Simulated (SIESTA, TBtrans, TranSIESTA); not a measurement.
# Transport through 1,4-butanediamine between two C chains (relaxed at zero bias, lead layers held), part 3 of 5

Wanted: T(E) and the current-voltage curve of 1,4-butanediamine between two C chains (relaxed at zero bias, lead layers held). The current runs along the third cell vector; the first and last atoms are layers of the leads.

SIESTA 5.4.2, TranSIESTA 5.4.2 and TBtrans 5.4.2; PBE, numerical atomic orbitals (DZP), PseudoDojo norm-conserving files converted to PSML; Green functions with half-infinite leads (the session's first sound run).

So far, transmission at the Fermi level: step 5 (T(E) at 0 V, case first run) 5.1e-4. Also open channels of the lead: step 5 2.00.

## (6) Self-consistent junction under bias, case first run, bias 0.1 V

This step: PBE, numerical atomic orbitals (DZP), PseudoDojo norm-conserving files converted to PSML; open system by non-equilibrium Green functions (TranSIESTA 5.4.2).

The lower lead's level is set to +0.05 eV and the upper one's to -0.05 eV. The run starts from the density of the voltage before, since a large jump in bias often fails to converge.

Input file DEV.fdf:

```
SystemLabel DEV
NumberOfAtoms 34
NumberOfSpecies 3
%block ChemicalSpeciesLabel
  1 6 C
  2 7 N
  3 1 H
%endblock ChemicalSpeciesLabel
LatticeConstant 1.0 Ang
%block LatticeVectors
  9.000000 0.000000 0.000000
  0.000000 9.000000 0.000000
  0.000000 0.000000 27.873233
%endblock LatticeVectors
AtomicCoordinatesFormat Ang
%block AtomicCoordinatesAndAtomicSpecies
  4.500000 4.500000 0.640000 1
  4.500000 4.500000 1.920000 1
  4.500000 4.500000 3.200000 1
  4.500000 4.500000 4.480000 1
  4.500000 4.500000 5.760000 1
  4.500000 4.500000 7.040000 1
  4.481886 4.500001 8.357734 1
  4.983786 4.500003 9.593892 1
  3.953012 4.500007 10.752047 2
  3.322266 5.333634 10.706898 3
  3.322270 3.666376 10.706908 3
  5.432571 5.387819 11.900555 3
  5.432575 3.612213 11.900565 3
  4.765677 4.500016 12.012110 1
  4.002750 4.500022 13.341373 1
  3.335467 5.396690 13.411485 3
  3.335462 3.603358 13.411490 3
  5.664536 3.603355 14.461742 3
  5.664537 5.396688 14.461742 3
  4.997251 4.500022 14.531858 1
  4.234324 4.500022 15.861114 1
  3.567425 3.612221 15.972669 3
  3.567434 5.387828 15.972676 3
  5.677738 3.666382 17.166315 3
  5.677738 5.333640 17.166330 3
  5.047003 4.500011 17.121187 2
  4.016267 4.499999 18.279548 1
  4.518079 4.500002 19.515162 1
  4.500000 4.500000 20.833233 1
  4.500000 4.500000 22.113233 1
  4.500000 4.500000 23.393233 1
  4.500000 4.500000 24.673233 1
  4.500000 4.500000 25.953233 1
  4.500000 4.500000 27.233233 1
%endblock AtomicCoordinatesAndAtomicSpecies
XC.Functional GGA
XC.Authors PBE
PAO.BasisSize DZP
PAO.EnergyShift 0.01 Ry
PAO.SplitNorm 0.15
Mesh.Cutoff 300 Ry
ElectronicTemperature 300 K
Spin non-polarized
MaxSCFIterations 120
SCF.MustConverge true
SCF.DM.Tolerance 0.002
SCF.H.Tolerance 0.03 eV
TS.SCF.DM.Tolerance 0.0001
TS.SCF.H.Tolerance 3.675e-04 Ry
SCF.Mixer.Method Pulay
SCF.Mixer.Weight 0.1
SCF.Mixer.History 4
WriteMullikenPop 1
%block kgrid.MonkhorstPack
  1 0 0 0.0
  0 1 0 0.0
  0 0 6 0.0
%endblock kgrid.MonkhorstPack
%block TS.Elecs
  Left
  Right
%endblock TS.Elecs
%block TS.Elec.Left
  HS ELEC.TSHS
  DM-init bulk
  chemical-potential Left
  semi-inf-direction -A3
  electrode-position 1
  bulk true
  Eta 0.0001 eV
  Out-of-core true
  tbt.Out-of-core false
%endblock TS.Elec.Left
%block TS.Elec.Right
  HS ELEC.TSHS
  DM-init bulk
  chemical-potential Right
  semi-inf-direction +A3
  electrode-position end -1
  bulk true
  Eta 0.0001 eV
  Out-of-core true
  tbt.Out-of-core false
%endblock TS.Elec.Right
%block TS.ChemPots
  Left
  Right
%endblock TS.ChemPots
%block TS.ChemPot.Left
  mu V/2
  contour.eq
    begin
      C-Left
      T-Left
    end
%endblock TS.ChemPot.Left
%block TS.Contour.C-Left
  part circle
  from -40.0 eV + V/2 to -10 kT + V/2
  points 25
  method g-legendre
%endblock TS.Contour.C-Left
%block TS.Contour.T-Left
  part tail
  from prev to inf
  points 10
  method g-fermi
%endblock TS.Contour.T-Left
%block TS.ChemPot.Right
  mu -V/2
  contour.eq
    begin
      C-Right
      T-Right
    end
%endblock TS.ChemPot.Right
%block TS.Contour.C-Right
  part circle
  from -40.0 eV - V/2 to -10 kT - V/2
  points 25
  method g-legendre
%endblock TS.Contour.C-Right
%block TS.Contour.T-Right
  part tail
  from prev to inf
  points 10
  method g-fermi
%endblock TS.Contour.T-Right
TS.Elecs.Neglect.Principal true
TS.Contours.Eq.Pole 2.5 eV
%block TS.Contours.nEq
  neq
%endblock TS.Contours.nEq
%block TS.Contour.nEq.neq
  part line
  from -|V|/2 - 5 kT to |V|/2 + 5 kT
  delta 0.02 eV
  method mid-rule
%endblock TS.Contour.nEq.neq
SaveElectrostaticPotential true
DM.UseSaveDM true
SolutionMethod transiesta
TS.Voltage 0.1 eV
TS.SCF.dQ.Converge false
TS.Contours.nEq.Eta 0.005 eV
```

The run is started by

```console
> OMP_NUM_THREADS=1 mpirun -n 4 siesta DEV.fdf > main.scf0.1.out
```

The program printed:

```text
[set-up: chosen lines alone; mixer, timer, moment and ruler lines and repeats of a warning are left out throughout]
                           *  WELCOME TO SIESTA  *
reinit: Reading from file DEV.fdf
reinit: System Label: DEV
# WARNING: This information might be incomplete!
siesta: System type = chain
initatomlists: Number of atoms, orbitals, and projectors:     34   346   236
redata: Spin configuration                          = none
redata: Mesh Cutoff                                 =   300.0000 Ry
redata: Max. number of SCF Iter                     =      120
Total number of electrons:   102.000000
siesta: k-grid: Number of k-points = 4
ts: Voltage                                         =    0.1000 Volts
ts: Electronic temperature                          =  300.000000 K
ts: Solution method                                 =    BTD
ts:           >> Electrodes <<
ts: >> Left
ts:   Semi-infinite direction for electrode         = negative wrt. E3
ts:   Chemical shift                                =    0.050000 eV
ts:   Electronic temperature                        =  300.000000 K
ts:   Bulk H, S in electrode region                 =    T
ts: >> Right
ts:   Semi-infinite direction for electrode         = positive wrt. E3
ts:   Chemical shift                                =   -0.050000 eV
ts:   Electronic temperature                        =  300.000000 K
ts:   Bulk H, S in electrode region                 =    T
ts:            >> Residual contour <<
ts:    Number of poles                              =   16
ts:    Number of poles                              =   16
ts:          >> Equilibrium contour <<
ts:         >> non-Equilibrium contour <<
 Left principal cell is perfect!
 Right principal cell is perfect!
Attempting to read DM, EDM from TSDE file... Succeeded...
                     *  WELCOME TO TRANSIESTA  *
InitMesh: MESH = 96 x 96 x 300 = 2764800
InitMesh: Mesh cutoff (required, used) =   300.000   314.456 Ry
[...]
transiesta: Charge distribution, target =    102.00000
Total charge                  [Q]  :    101.77259
Device                        [D]  :     52.15829
Left                          [E1] :    22.36501
Left                 / device [C1] :     1.62479
Right                         [E2] :    22.36501
Right                / device [C2] :     1.62449
Other                         [O]  :      1.63499
Excess charge                [dQ]  : -2.27410E-01
ts-q:         D        E1        C1        E2        C2         dQ
ts-q:    52.158    22.365     1.641    22.365     1.605 -0.231E+00
[...]
iscf     Eharris(eV)        E_KS(eV)     FreeEng(eV)     dDmax    Ef(eV) dHmax(eV)
ts-scf:    1    -5231.287534    -5231.458985    -5231.458985  0.041684 -4.533166  0.931687
ts-q:    52.163    22.365     1.578    22.365     1.658 -0.236E+00
ts-scf:    2    -5230.523032    -5231.210410    -5231.210410  0.144479 -4.533166  1.998633
ts-q:    52.169    22.365     1.629    22.365     1.626 -0.212E+00
ts-scf:    3    -5232.183197    -5231.794430    -5231.794430  0.101076 -4.533166  0.152335
ts-q:    52.159    22.365     1.626    22.365     1.623 -0.227E+00
ts-scf:    4    -5231.365984    -5231.587740    -5231.587740  0.006111 -4.533166  0.047799
ts-q:    52.157    22.365     1.625    22.365     1.624 -0.230E+00
ts-scf:    5    -5231.487585    -5231.539255    -5231.539255  0.002628 -4.533166  0.019143
ts-q:    52.158    22.365     1.625    22.365     1.624 -0.227E+00
ts-scf:    6    -5231.608414    -5231.572656    -5231.572656  0.001074 -4.533166  0.004661
ts-q:    52.158    22.365     1.625    22.365     1.624 -0.227E+00
ts-scf:    7    -5231.570209    -5231.571479    -5231.571479  0.000208 -4.533166  0.001587
ts-q:    52.158    22.365     1.625    22.365     1.624 -0.227E+00
ts-scf:    8    -5231.572702    -5231.572068    -5231.572068  0.000072 -4.533166  0.000651
SCF Convergence by DM+H criterion
max |DM_out - DM_in|         :     0.0000720633
max |H_out - H_in|      (eV) :     0.0006513038
     Q(TS) - Q(dev)          :    -0.2273753519
SCF cycle converged after 8 iterations
[...]
siesta: E_KS(eV) =            -4003.5989
[...]
Max    1.797606    constrained
[...]
Max    0.541649    constrained
[...]
transiesta: Charge distribution, target =    102.00000
Total charge                  [Q]  :    101.77262
Device                        [D]  :     52.15833
Left                          [E1] :    22.36501
Left                 / device [C1] :     1.62524
Right                         [E2] :    22.36501
Right                / device [C2] :     1.62404
Other                         [O]  :      1.63499
Excess charge                [dQ]  : -2.27375E-01
[...]
siesta: Final energy (eV):
siesta:  Band Struct. =   -1427.029148
siesta:       Kinetic =    2744.908650
siesta:       Hartree =    5802.631635
siesta:         Edftu =       0.000000
siesta:       Eso     =       0.000000
siesta:    Ext. field =       0.000000
siesta:         Exch. =   -1307.121903
siesta:         Corr. =    -116.972022
siesta:     Bulk bias =       0.000000
siesta:   Exch.-corr. =   -1424.093925
siesta:  Ion-electron =  -14200.743651
siesta:       Ion-ion =    3073.698350
siesta:       Ekinion =       0.000000
siesta: D3 dispersion =       0.000000
siesta:         Total =   -4003.598941
ts:         E-dN  =      -0.016261
ts:     Band Stru =    -830.680053
ts:       Kinetic =    1454.562304
ts:      Ion-elec =  -14138.370431
ts:         Total =   -5231.572068
siesta:         Fermi =      -4.533166
[...]
WARNING: BASIS_ENTHALPY and BASIS_HARRIS_ENTHALPY files are deprecated. They will be removed in future releases.
[...]
dhscf: Vacuum level (max, mean) =   -0.055711   -0.928605 eV
[...]
Job completed
Job completed
```

Elapsed: 13 s, on 4 MPI ranks of Arm Neoverse V1, shared host; peak memory 1.1 GiB.

Electrostatic, mean over the points within 1.5 Å of the atoms' projections. Potential energy less that at 0 V, bias 0.1 V against z:

```csv
z (Å),"potential energy less that at 0 V, bias 0.1 V (eV)"
0,0.0500
2,0.0479
4,0.0460
6,0.0454
8,0.0448
10,0.0390
12,0.0199
14,-6.0e-4
16,-0.0213
18,-0.0396
20,-0.0451
22,-0.0455
24,-0.0464
26,-0.0483
```

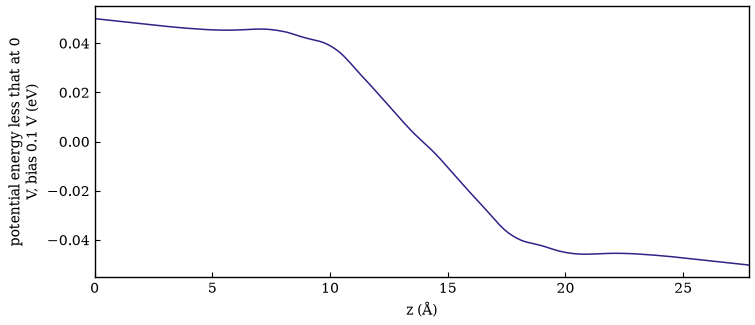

Potential energy less that at 0 V, bias 0.1 V against z.

The open region is not held to a fixed charge; it ends 0.23 electron under neutrality, which is much: levels can be shifted.

## (7) Transmission and current under bias, case first run, bias 0.1 V

This step: PBE, numerical atomic orbitals (DZP), PseudoDojo norm-conserving files converted to PSML; open system by non-equilibrium Green functions (TBtrans 5.4.2).

The transmission is formed anew from the Hamiltonian under bias, and the current is its integral weighted by the difference of the leads' Fermi functions.

Input file TBT.fdf:

```
TS.Voltage 0.1 eV
%block TBT.k
  1 0 0 0.0
  0 1 0 0.0
  0 0 1 0.0
%endblock TBT.k
%block TBT.Contour.line
  from -2.0125 eV to 2.0125 eV
  delta 0.025 eV
  method mid-rule
%endblock TBT.Contour.line
TBT.T.Bulk true
TBT.DOS.Gf true
TBT.T.Eig 3
TBT.Elecs.Eta 0.0001 eV
TBT.DOS.A true
TBT.Current.Orb true
%include DEV.fdf
```

The run is started by

```console
> OMP_NUM_THREADS=1 mpirun -n 4 tbtrans TBT.fdf > main.tbt0.1.out
```

The program printed:

```text
[set-up: chosen lines alone; mixer, timer, moment and ruler lines and repeats of a warning are left out throughout]
                           *  WELCOME TO TBtrans  *
reinit: Reading from file TBT.fdf
reinit: System Label: DEV
tbt: Number of transport k-points = 1
tbt: Electronic temperature (reference)             =  300.0000 K
tbt: Voltage                                        =    0.1000 Volts
tbt:           >> Electrodes <<
tbt: >> Left
tbt:   Chemical shift                               =    0.050000 eV
tbt:   Electronic temperature                       =  300.000000 K
tbt:   Electrode self-energy imaginary Eta          =  0.1000E-03 eV
tbt: >> Right
tbt:   Chemical shift                               =   -0.050000 eV
tbt:   Electronic temperature                       =  300.000000 K
tbt:   Electrode self-energy imaginary Eta          =  0.1000E-03 eV
ts:              >> TBtrans contour <<
 Left principal cell is perfect!
 Right principal cell is perfect!
Region (22): [A]-device
  [ 7 -- 28 ]
  [ 1 -- 6 ]
  [ 7 -- 14 ]
  [ 29 -- 34 ]
  [ 21 -- 28 ]
Region (3): [TRI] device region
tbt: [memory] sum of electrode and sparse: 2.273 MB
tbt: Estimated file size of DEV.TBT.nc: 16.640 MB
[...]
Currents (ensure entire Fermi function window):
Left -> Right, V [V] / I [A]: 0.100000     V / 0.197922E-08 A
Left -> Right, V [V] / P [W]: 0.100000     V / -.904189E-10 W
```

The job ended after 3.3 s (4 MPI ranks; peak memory 0.19 GiB).

Numbers from this step:

* transmission at the Fermi level: 5.09e-4
* current: 3.96e-9 A, both spins

One spin; bias 0.1 V. Transmission against energy, zero at the mean Fermi level:

```csv
energy (eV),transmission
-2.000,3.9e-4
-1.800,2.6e-4
-1.600,1.8e-4
-1.400,1.4e-4
-1.200,1.3e-4
-1.000,1.4e-4
-0.800,1.7e-4
-0.600,2.1e-4
-0.400,2.8e-4
-0.200,3.8e-4
0.000,5.1e-4
0.200,6.7e-4
0.400,8.9e-4
0.600,0.00117
0.800,0.00154
1.000,0.00205
1.200,0.00279
1.400,0.00393
1.600,0.00580
1.800,0.00916
2.000,0.0159
```

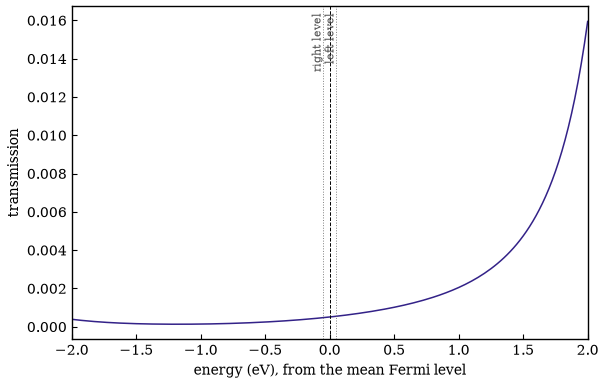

Transmission against energy.

The current is 3.96 nA for both spins, so I/V is 5.1e-4 G0. TBtrans prints one spin, half of that. By hand: Landauer's sum over the window from -0.05 to 0.05 eV: T at five even points is 4.7e-4, 4.9e-4, 5.1e-4, 5.3e-4, 5.5e-4, Simpson's rule gives a mean of 5.1e-4, and I ≈ 77.48 µS × 5.1e-4 × 0.1 V = 3.95 nA, with sharp Fermi edges.

## (8) The open system under bias, case first run, bias 0.2 V

This step: PBE, numerical atomic orbitals (DZP), PseudoDojo norm-conserving files converted to PSML; open system by non-equilibrium Green functions (TranSIESTA 5.4.2).

The bias moves on to 0.2 V from the last converged density.

Edit DEV.fdf of step 6 so:

```diff
@@ -158,3 +158,3 @@
 SolutionMethod transiesta
-TS.Voltage 0.1 eV
+TS.Voltage 0.2 eV
 TS.SCF.dQ.Converge false
```

The run is started by

```console
> OMP_NUM_THREADS=1 mpirun -n 4 siesta DEV.fdf > main.scf0.2.out
```

The program printed:

```text
[...]
initatomlists: Number of atoms, orbitals, and projectors:     34   346   236
siesta: k-grid: Number of k-points = 4
ts: Voltage                                         =    0.2000 Volts
Attempting to read DM, EDM from TSDE file... Succeeded...
InitMesh: MESH = 96 x 96 x 300 = 2764800
[...]
iscf     Eharris(eV)        E_KS(eV)     FreeEng(eV)     dDmax    Ef(eV) dHmax(eV)
[...]
ts-scf:    5    -5231.495681    -5231.539666    -5231.539666  0.002595 -4.533166  0.018463
ts-q:    52.158    22.365     1.626    22.365     1.624 -0.227E+00
[...]
ts-q:    52.158    22.365     1.626    22.365     1.624 -0.227E+00
ts-scf:    8    -5231.572240    -5231.571786    -5231.571786  0.000082 -4.533166  0.000702
[...]
SCF Convergence by DM+H criterion
max |DM_out - DM_in|         :     0.0000821074
max |H_out - H_in|      (eV) :     0.0007020271
     Q(TS) - Q(dev)          :    -0.2273194263
SCF cycle converged after 8 iterations
Total charge                  [Q]  :    101.77268
Excess charge                [dQ]  : -2.27319E-01
siesta:         Total =   -4003.598659
siesta:         Fermi =      -4.533166
dhscf: Vacuum level (max, mean) =   -0.005711   -0.928488 eV
Job completed
```

Run time: 13 s. Hardware: 4 MPI ranks; peak memory 1.1 GiB.

Electrostatic, mean over the points within 1.5 Å of the atoms' projections. Table of potential energy less that at 0 V, bias 0.2 V by z:

```csv
z (Å),"potential energy less that at 0 V, bias 0.2 V (eV)"
0.0,0.100
2.5,0.0948
5.0,0.0909
7.5,0.0910
10.0,0.0779
12.5,0.0291
15.0,-0.0209
17.5,-0.0729
20.0,-0.0901
22.5,-0.0911
25.0,-0.0946
27.5,-0.0999
```

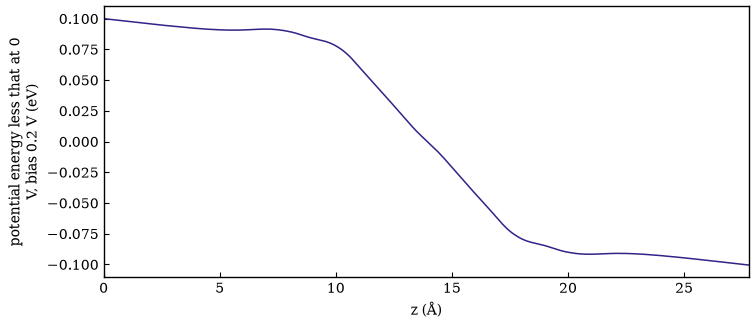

Potential energy less that at 0 V, bias 0.2 V against z.

The open region is not held to a fixed charge; it ends 0.23 electron under neutrality, which is much: levels can be shifted.

## (9) Transmission and current under bias, case first run, bias 0.2 V

This step: PBE, numerical atomic orbitals (DZP), PseudoDojo norm-conserving files converted to PSML; open system by non-equilibrium Green functions (TBtrans 5.4.2).

Edit TBT.fdf of step 7 so:

```diff
@@ -1,2 +1,2 @@
-TS.Voltage 0.1 eV
+TS.Voltage 0.2 eV
 %block TBT.k
```

The run is started by

```console
> OMP_NUM_THREADS=1 mpirun -n 4 tbtrans TBT.fdf > main.tbt0.2.out
```

The program printed:

```text
[set-up: chosen lines alone; mixer, timer, moment and ruler lines and repeats of a warning are left out throughout]
                           *  WELCOME TO TBtrans  *
reinit: Reading from file TBT.fdf
reinit: System Label: DEV
tbt: Number of transport k-points = 1
tbt: Electronic temperature (reference)             =  300.0000 K
tbt: Voltage                                        =    0.2000 Volts
tbt:           >> Electrodes <<
tbt: >> Left
tbt:   Chemical shift                               =    0.100000 eV
tbt:   Electronic temperature                       =  300.000000 K
[...]
tbt:   Electronic temperature                       =  300.000000 K
tbt:   Electrode self-energy imaginary Eta          =  0.1000E-03 eV
ts:              >> TBtrans contour <<
 Left principal cell is perfect!
 Right principal cell is perfect!
Region (22): [A]-device
  [ 7 -- 28 ]
  [ 1 -- 6 ]
  [ 7 -- 14 ]
  [ 29 -- 34 ]
  [ 21 -- 28 ]
Region (3): [TRI] device region
tbt: [memory] sum of electrode and sparse: 2.273 MB
tbt: Estimated file size of DEV.TBT.nc: 16.640 MB
[...]
Currents (ensure entire Fermi function window):
Left -> Right, V [V] / I [A]: 0.200000     V / 0.395178E-08 A
Left -> Right, V [V] / P [W]: 0.200000     V / -.363986E-09 W
```

Run time: 3.3 s. Hardware: 4 MPI ranks; peak memory 0.19 GiB.

One spin; bias 0.2 V. The transmission by energy, zero at the mean Fermi level:

```csv
energy (eV),transmission
-2.000,3.9e-4
-1.800,2.6e-4
-1.600,1.8e-4
-1.400,1.4e-4
-1.200,1.3e-4
-1.000,1.4e-4
-0.800,1.7e-4
-0.600,2.1e-4
-0.400,2.8e-4
-0.200,3.8e-4
0.000,5.1e-4
0.200,6.7e-4
0.400,8.9e-4
0.600,0.00116
0.800,0.00153
1.000,0.00205
1.200,0.00279
1.400,0.00393
1.600,0.00581
1.800,0.00919
2.000,0.0160
```

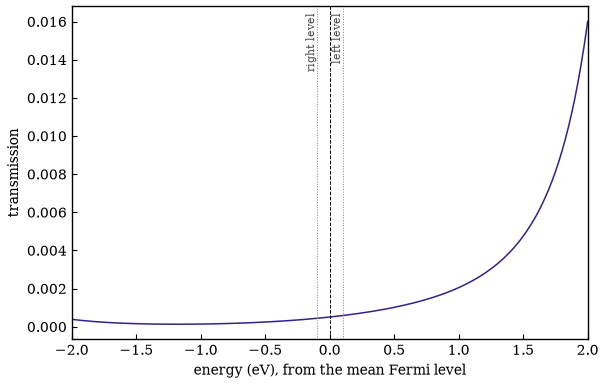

Transmission against energy.

The current is 7.90 nA for both spins, so I/V is 5.1e-4 G0. TBtrans prints one spin, half of that. By hand: Landauer's sum over the window from -0.1 to 0.1 eV: T at five even points is 4.4e-4, 4.7e-4, 5.1e-4, 5.4e-4, 5.8e-4, Simpson's rule gives a mean of 5.1e-4, and I ≈ 77.48 µS × 5.1e-4 × 0.2 V = 7.89 nA, with sharp Fermi edges.

## (10) The open system under bias, case first run, bias 0.4 V

This step: PBE, numerical atomic orbitals (DZP), PseudoDojo norm-conserving files converted to PSML; open system by non-equilibrium Green functions (TranSIESTA 5.4.2).

The bias moves on to 0.4 V from the last converged density.

Edit DEV.fdf of step 8 so:

```diff
@@ -158,3 +158,3 @@
 SolutionMethod transiesta
-TS.Voltage 0.2 eV
+TS.Voltage 0.4 eV
 TS.SCF.dQ.Converge false
```

The run is started by

```console
> OMP_NUM_THREADS=1 mpirun -n 4 siesta DEV.fdf > main.scf0.4.out
```

The program printed:

```text
[...]
initatomlists: Number of atoms, orbitals, and projectors:     34   346   236
siesta: k-grid: Number of k-points = 4
ts: Voltage                                         =    0.4000 Volts
Attempting to read DM, EDM from TSDE file... Succeeded...
InitMesh: MESH = 96 x 96 x 300 = 2764800
[...]
iscf     Eharris(eV)        E_KS(eV)     FreeEng(eV)     dDmax    Ef(eV) dHmax(eV)
[...]
ts-scf:    6    -5231.718096    -5231.577080    -5231.577080  0.003960 -4.533166  0.010193
ts-q:    52.158    22.365     1.626    22.365     1.623 -0.228E+00
[...]
ts-q:    52.159    22.365     1.627    22.365     1.623 -0.227E+00
ts-scf:    9    -5231.570085    -5231.570067    -5231.570067  0.000091 -4.533166  0.000769
[...]
SCF Convergence by DM+H criterion
max |DM_out - DM_in|         :     0.0000905461
max |H_out - H_in|      (eV) :     0.0007685518
     Q(TS) - Q(dev)          :    -0.2271716334
SCF cycle converged after 9 iterations
Total charge                  [Q]  :    101.77283
Excess charge                [dQ]  : -2.27172E-01
siesta:         Total =   -4003.596941
siesta:         Fermi =      -4.533166
dhscf: Vacuum level (max, mean) =    0.094290   -0.928167 eV
Job completed
```

Elapsed: 14 s, on 4 MPI ranks; peak memory 1.1 GiB.

Electrostatic, mean over the points within 1.5 Å of the atoms' projections. Table of potential energy less that at 0 V, bias 0.4 V by z:

```csv
z (Å),"potential energy less that at 0 V, bias 0.4 V (eV)"
0,0.200
2,0.191
4,0.184
6,0.181
8,0.178
10,0.155
12,0.0797
14,-0.00169
16,-0.0838
18,-0.157
20,-0.179
22,-0.182
24,-0.185
26,-0.193
```

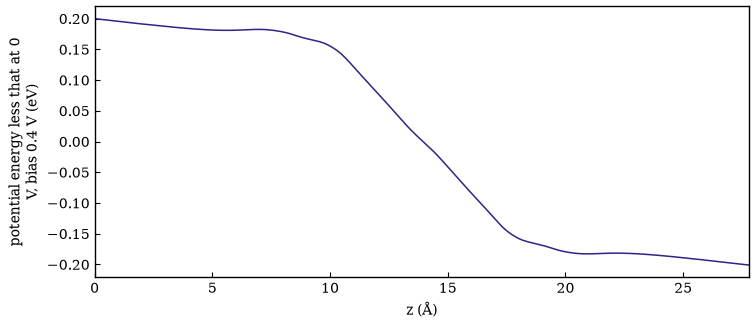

Potential energy less that at 0 V, bias 0.4 V against z.

The open region is not held to a fixed charge; it ends 0.23 electron under neutrality, which is much: levels can be shifted.

(Continued in part 4 of 5.)

[Logs are printed without paths, hosts, clocks, repeated set-up lines and the standing remarks that a program may print on its own settings, such as how far it seeks lower states.]

[Hosts, paths, dates, database ids (printed as entryN), source tags and the programs' standing remarks are cut or masked in the printed files.]

[The hand estimate by Mott's formula is printed only where it lies within 25 % of the full integral.]
